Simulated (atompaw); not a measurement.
# Run report: Mg, pseudopotential generation

Magnesium (Mg, Z = 12), core [He], reference valence 2s2 2p6 3s1.5 3p0.5, valence charge 10. Level asked for: PAW (atompaw) potential, PBE, scalar-relativistic, made with atompaw 4.2.0.5.

Input file:
```
Mg 12
GGA-PBE scalarrelativistic loggrid 1500 logderivrange -8 5 326
3 3 0 0 0 0
3 0 1.5
3 1 0.5
0 0 0
c
v
v
v
v
2
1.15 0.85 1.10 1.00
n
n
y
-0.1
y
1.8
n
custom polynom2 7 10 vanderbiltortho besselshape
bessel
1.05
1.15
0.60
1.15
1.15
1.15
```

The lines that ask for output files, and the closing END, are left off the end of the input.

Hardware: 1 CPU thread, shared host.

Command:
```bash
atompaw < Mg.input > Mg.log
```

The program's output:
```
 Completed calculations for Mg (AE)

 Exchange-correlation type: GGA, Perdew-Burke-Ernzerhof

 Radial integration grid is logarithmic
 r0 =   6.5145318E-04 h =   7.8174382E-03   n =      1500 rmax =   8.0000000E+01

 Scalar relativistic calculation

 AEatom converged in  27 iterations
   nz     =  12.00
   delta  =       7.715610252440E-17

 All Electron Orbital energies:
  n  l      occupancy      energy
  1  0      2.0000000E+00 -9.2663177E+01
  2  0      2.0000000E+00 -5.9474594E+00
  3  0      1.5000000E+00 -3.8376566E-01
  2  1      6.0000000E+00 -3.5045436E+00
  3  1      5.0000000E-01 -1.2695073E-01

 Total energy
   Total                    :     -400.43347989576017

 ---
 Completed calculations for Mg (SC)

 Exchange-correlation type: GGA, Perdew-Burke-Ernzerhof

 Radial integration grid is logarithmic
 r0 =   6.5145318E-04 h =   7.8174382E-03   n =      1500 rmax =   8.0000000E+01

 Scalar relativistic calculation

 SCatom converged in   1 iterations
   nz     =  12.00
   delta  =       5.532621315876E-18

 Valence Electron Orbital energies:
  n  l      occupancy      energy
   2  0      2.0000000E+00 -5.9474594E+00
   3  0      1.5000000E+00 -3.8376566E-01
   2  1      6.0000000E+00 -3.5045436E+00
   3  1      5.0000000E-01 -1.2695073E-01

 Total energy
   Total                    :     -400.43347989435028
   Valence                  :     -141.16309598131977

 PAW parameters:
       lmax =            2
         rc =    1.1553688038296428
        irc =          958
   rc_shape =   0.85158028591335067
    rc_vloc =    1.1023980993389295
    rc_core =    1.0036270802476761
   Vloc: truncated form - Vps(r)=A.sin(qr)/r for r<rc
   Projector type: improved polynomial pseudization + Vanderbilt ortho.
   Bessel compensation charge shape zeroed at   8.5158E-01

 Number of basis functions     6
 No.   n  nodes  l      Energy         Cp coeff         Occ
  1    2    1    0   -0.5947459E+01  0.6378391E+00  0.2000000E+01
  2    3    2    0   -0.3837657E+00  0.5138991E+02  0.1500000E+01
  3    2    0    1   -0.3504544E+01 -0.1204063E-03  0.6000000E+01
  4    3    1    1   -0.1269507E+00  0.5292955E+03  0.5000000E+00
  5  999    0    2   -0.1000000E+00  0.1222308E+05  0.0000000E+00
  6  999    1    2    0.1800000E+01  0.8613251E+04  0.0000000E+00

 Eigenvalues of overlap operator (in the basis of projectors):
    1       -5.66383596E-03
    2        1.48677951E+00
    3        1.23942932E+01
    4        6.30620090E+02
    5        4.06012773E+05
    6        1.58216752E+08

The overlap operator has at least one negative eigenvalue!
It might be not positive definite...
Program is stopping.
This probably means that your projectors are too similar
or that your PAW basis is incomplete.
Advice: try to change your input parameters (f.i. : reference energies).
```

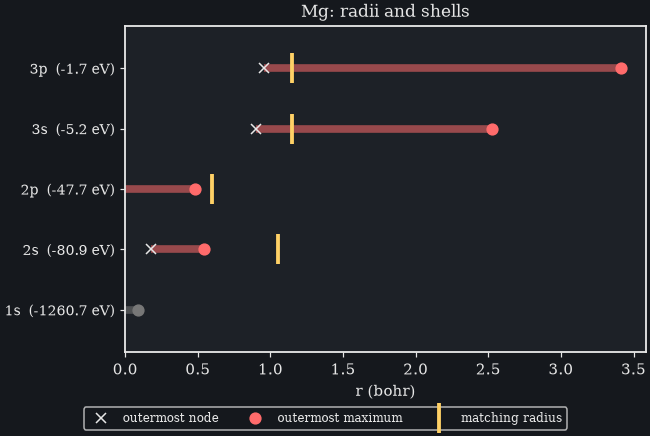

Figure 1. Outer shells of the all-electron reference atom: each bar runs from the outermost node (or the nucleus) to the outermost maximum of u(r); the tick is the radius chosen for the pseudo-wave. Shells without a tick have no pseudo-wave of their own. Levels, nodes and maxima are from ld1.x, scalar-relativistic.

- Radii against the shells: 2s: 1.05 bohr, outside the maximum; 2p: 0.60 bohr, outside the maximum; 3s: 1.15 bohr, between node and maximum; 3p: 1.15 bohr, between node and maximum.

Outcome:

```tsv
quantity	value
outcome	ended with an error
wall time	0.71 s
```

Diagnosis:

The generator stopped with the message “atompaw: The overlap operator has at least one negative eigenvalue!”. In words: the overlap operator built from these waves and projectors is not positive definite.
